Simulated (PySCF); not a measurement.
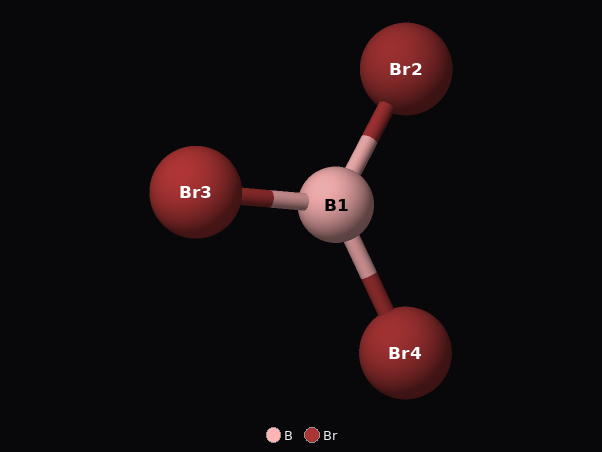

Computed geometry: PBE0-D3(BJ)/def2-SVP optimisation. No frequency run is at hand to confirm it as a minimum. Electric field gradients from the ground-state density, B3LYP/pcJ-1 (pcSseg-1 on Br) (PySCF 2.14.0), non-relativistic apart from any core potentials.

Give the largest field-gradient component, the quadrupole coupling constant and the asymmetry for 11B at B1 (Q = 40.59 mb), 79Br at Br2 (Q = 313 mb).

```tsv
atom	V_zz (a.u.)	e²qQ/h (MHz)	η
B1	0.246	2.35	0.00
Br2	4.942	363.5	0.52
```

The PySCF run behind this (4 atoms in its input) took 10 s on one thread (processor not recorded).
